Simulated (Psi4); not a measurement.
**Field calculation, with input and output: SiH₂ClO (part 1 of 2)**

The run: field calculation of SiH₂ClO, multiplicity 2. Method and program: SCS(N)-MP2/def2-TZVP, UHF, in an applied electric field (Psi4 1.11).

The geometry comes from this level: PBE0-D4/def2-TZVP.

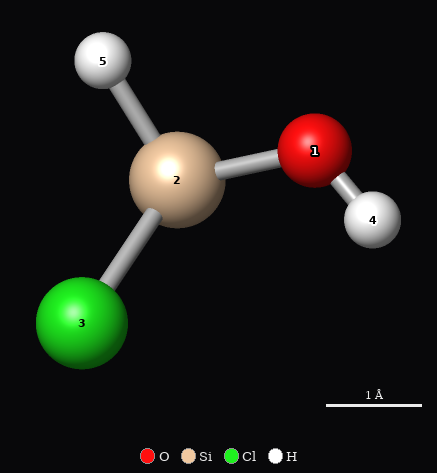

The structure (ball-and-stick view, seen at a tilt; atoms are numbered from 1 in the order of the input). Bond lengths as drawn: Cl–Si 2.07 Å, H–O 0.96 Å, H–Si 1.49 Å and O–Si 1.64 Å.

Input file (calc.dat)
```
memory 1600 mb

molecule mol {
  0 2
  O
  Si 1 r2
  Cl 2 r3 1 a3
  H 1 r4 2 a4 3 d4
  H 2 r5 1 a5 4 d5

  r2 = 1.639405
  r3 = 2.06545
  a3 = 111.11785
  r4 = 0.959402
  a4 = 118.3467
  d4 = 53.91755
  r5 = 1.488242
  a5 = 105.25757
  d5 = 170.88166
  symmetry c1
  no_reorient
  no_com
}

set {
  reference uhf
  scf_type disk_df
  freeze_core true
  perturb_h true
  perturb_with dipole
  perturb_dipole [0.0, 0.0, 0.002]
  diis false
  maxiter 60
}

result = energy("scs(n)-mp2/def2-TZVP")
```

Run on 1 thread of Intel Xeon (Granite Rapids), 16 GiB of memory available, shared host.

Command:
```bash
psi4 -n 1 calc.dat calc.out
```

Output
```
Psi4 1.11 release

   => Loading Basis Set <=

    Name: DEF2-TZVP
    Role: ORBITAL
    Keyword: BASIS

         ---------------------------------------------------------
                                   SCF
                              UHF Reference
                        1 Threads,   1525 MiB Core
         ---------------------------------------------------------

  ==> Geometry <==

    Molecular point group: c1
    Full point group: C1

    Geometry (in Angstrom), charge = 0, multiplicity = 2:

       Center              X                  Y                   Z               Mass
    ------------   -----------------  -----------------  -----------------  -----------------
         O           -0.007435968724     0.830334408057    -1.615731859010    15.994914619570
         SI          -0.007435968724     0.830334408057     0.023673140990    27.976926534650
         CL          -0.007435968724    -1.096402728742     0.767828842562    34.968852682000
         H           -0.689823247232     0.333049139193    -2.071261398234     1.007825032230
         H            1.272266143235     1.481365810911     0.415316943072     1.007825032230

  Running in c1 symmetry.

  Rotational constants: A =      0.75516  B =      0.13693  C =      0.11878 [cm^-1]
  Rotational constants: A =  22639.08273  B =   4105.16940  C =   3560.94656 [MHz]
  Nuclear repulsion =  141.004849342158991

  Charge       = 0
  Multiplicity = 2
  Electrons    = 41
  Nalpha       = 21
  Nbeta        = 20

  ==> Algorithm <==

  SCF Algorithm Type is DISK_DF.
  DIIS disabled.
  MOM disabled.
  Fractional occupation disabled.
  Guess Type is SAD.
  Energy threshold   = 1.00e-08
  Density threshold  = 1.00e-08
  Integral threshold = 1.00e-12

  ==> Primary Basis <==

  Basis Set: DEF2-TZVP
    Blend: DEF2-TZVP
    Number of shells: 45
    Number of basis functions: 117
    Number of Cartesian functions: 132
    Spherical Harmonics?: true
    Max angular momentum: 3

   => Loading Basis Set <=

    Name: (DEF2-TZVP AUX)
    Role: JKFIT
    Keyword: DF_BASIS_SCF

  ==> Integral Setup <==

  ==> DiskDFJK: Density-Fitted J/K Matrices <==

    J tasked:                  Yes
    K tasked:                  Yes
    wK tasked:                  No
    Integrals threads:           1
    Memory [MiB]:             1144
    Algorithm:                Core
    Integral Cache:           NONE
    Schwarz Cutoff:          1E-12
    Fitting Condition:       1E-10

   => Auxiliary Basis Set <=

  Basis Set: (DEF2-TZVP AUX)
    Blend: DEF2-UNIVERSAL-JKFIT
    Number of shells: 113
    Number of basis functions: 369
    Number of Cartesian functions: 443
    Spherical Harmonics?: true
    Max angular momentum: 4

  Perturbing V by 0.002000 mu(z).
  Minimum eigenvalue in the overlap matrix is 3.2870851056E-03.
  Reciprocal condition number of the overlap matrix is 6.1599608522E-04.
    Using symmetric orthogonalization.

  ==> Pre-Iterations <==

  SCF Guess: Superposition of Atomic Densities via on-the-fly atomic UHF (no occupation information).

   -------------------------
    Irrep   Nso     Nmo
   -------------------------
     A        117     117
   -------------------------
    Total     117     117
   -------------------------

  ==> Iterations <==

                           Total Energy        Delta E     RMS |[F,P]|

   @DF-UHF iter SAD:  -823.90182227086530   -8.23902e+02   0.00000e+00
   @DF-UHF iter   1:  -824.48325782380903   -5.81436e-01   4.15936e-03 ADIIS
   @DF-UHF iter   2:  -824.54510838065630   -6.18506e-02   2.67354e-03 ADIIS
   @DF-UHF iter   3:  -824.56634486358087   -2.12365e-02   1.76466e-03 ADIIS
   @DF-UHF iter   4:  -824.57791280361084   -1.15679e-02   6.61025e-04 ADIIS
   @DF-UHF iter   5:  -824.57905862441453   -1.14582e-03   4.65240e-04 ADIIS
   @DF-UHF iter   6:  -824.57996698824991   -9.08364e-04   7.88722e-05
   @DF-UHF iter   7:  -824.58000409412739   -3.71059e-05   5.21326e-05
   @DF-UHF iter   8:  -824.58001616332865   -1.20692e-05   3.60187e-05
   @DF-UHF iter   9:  -824.58002069744953   -4.53412e-06   2.47934e-05
   @DF-UHF iter  10:  -824.58002258163685   -1.88419e-06   1.73404e-05
   @DF-UHF iter  11:  -824.58002341396104   -8.32324e-07   1.20598e-05
   @DF-UHF iter  12:  -824.58002379542756   -3.81467e-07   8.44815e-06
   @DF-UHF iter  13:  -824.58002397396513   -1.78538e-07   5.89629e-06
   @DF-UHF iter  14:  -824.58002405865932   -8.46942e-08   4.13051e-06
   @DF-UHF iter  15:  -824.58002409917196   -4.05126e-08   2.88746e-06
   @DF-UHF iter  16:  -824.58002411866653   -1.94946e-08   2.02246e-06
   @DF-UHF iter  17:  -824.58002412808582   -9.41930e-09   1.41502e-06
   @DF-UHF iter  18:  -824.58002413265194   -4.56612e-09   9.91028e-07
   @DF-UHF iter  19:  -824.58002413487077   -2.21883e-09   6.93712e-07
   @DF-UHF iter  20:  -824.58002413595148   -1.08071e-09   4.85826e-07
   @DF-UHF iter  21:  -824.58002413647750   -5.26029e-10   3.40174e-07
   @DF-UHF iter  22:  -824.58002413673432   -2.56819e-10   2.38228e-07
   @DF-UHF iter  23:  -824.58002413686017   -1.25851e-10   1.66836e-07
   @DF-UHF iter  24:  -824.58002413692157   -6.13909e-11   1.16836e-07
   @DF-UHF iter  25:  -824.58002413695112   -2.95586e-11   8.18320e-08
   @DF-UHF iter  26:  -824.58002413696568   -1.45519e-11   5.73074e-08
   @DF-UHF iter  27:  -824.58002413697318   -7.50333e-12   4.01406e-08
   @DF-UHF iter  28:  -824.58002413697625   -3.06954e-12   2.81109e-08
   @DF-UHF iter  29:  -824.58002413697773   -1.47793e-12   1.96908e-08
   @DF-UHF iter  30:  -824.58002413697955   -1.81899e-12   1.37898e-08
   @DF-UHF iter  31:  -824.58002413697898    5.68434e-13   9.65955e-09
  Energy and wave function converged.

  ==> Post-Iterations <==

   @Spin Contamination Metric:   4.928325395E-03
   @S^2 Expected:                7.500000000E-01
   @S^2 Observed:                7.549283254E-01
   @S   Expected:                5.000000000E-01
   @S   Observed:                5.000000000E-01

    Orbital Energies [Eh]
    ---------------------

    Alpha Occupied:

       1A   -104.831241     2A    -68.843422     3A    -20.580011
       4A    -10.561037     5A     -8.029048     6A     -8.026587
       7A     -8.026343     8A     -6.186994     9A     -4.298173
      10A     -4.290710    11A     -4.289563    12A     -1.367308
      13A     -1.104130    14A     -0.771923    15A     -0.649438
      16A     -0.589151    17A     -0.568795    18A     -0.524817
      19A     -0.483997    20A     -0.471996    21A     -0.348497

    Alpha Virtual:

      22A      0.112423    23A      0.133380    24A      0.176487
      25A      0.189249    26A      0.258856    27A      0.285991
      28A      0.299140    29A      0.324625    30A      0.347745
      31A      0.372486    32A      0.394382    33A      0.427567
      34A      0.502698    35A      0.518684    36A      0.528214
      37A      0.571599    38A      0.600307    39A      0.640170
      40A      0.653904    41A      0.671614    42A      0.723877
      43A      0.766810    44A      0.773134    45A      0.810873
      46A      0.824726    47A      0.847261    48A      0.914497
      49A      1.122198    50A      1.150859    51A      1.174949
      52A      1.189485    53A      1.206232    54A      1.227288
      55A      1.275639    56A      1.281167    57A      1.360570
      58A      1.374403    59A      1.414788    60A      1.465857
      61A      1.488515    62A      1.536657    63A      1.642907
      64A      1.680804    65A      1.827659    66A      1.866421
      67A      1.968204    68A      2.073467    69A      2.103937
      70A      2.118093    71A      2.144463    72A      2.173763
      73A      2.199353    74A      2.251485    75A      2.267975
      76A      2.339279    77A      2.405670    78A      2.415563
      79A      2.423868    80A      2.481272    81A      2.512599
      82A      2.534380    83A      2.557842    84A      2.564053
      85A      2.589785    86A      2.635404    87A      2.726277
      88A      2.811604    89A      2.857219    90A      2.993045
      91A      3.060106    92A      3.132108    93A      3.200047
      94A      3.281068    95A      3.760635    96A      4.202832
      97A      5.567688    98A      5.576685    99A      5.615715
     100A      5.656447   101A      5.853724   102A      5.898974
     103A      6.629922   104A      6.674677   105A      6.781981
     106A      6.883110   107A      6.992514   108A      7.061472
     109A      7.091719   110A      7.366409   111A      7.494662
     112A     11.192832   113A     11.496477   114A     11.506469
     115A     11.972066   116A     25.600126   117A     45.006081

    Beta Occupied:

       1A   -104.829989     2A    -68.837164     3A    -20.575780
       4A    -10.559776     5A     -8.026244     6A     -8.025719
       7A     -8.024062     8A     -6.177523     9A     -4.286856
      10A     -4.286011    11A     -4.277528    12A     -1.355430
      13A     -1.094794    14A     -0.757087    15A     -0.624454
      16A     -0.569377    17A     -0.543323    18A     -0.505052
      19A     -0.472068    20A     -0.466987

    Beta Virtual:
```

Cost: the Psi4 run behind this (5 atoms in its input) needed 8.1 s of wall time on one thread of Intel Xeon 6975P-C (Granite Rapids). The machine was shared with other jobs.
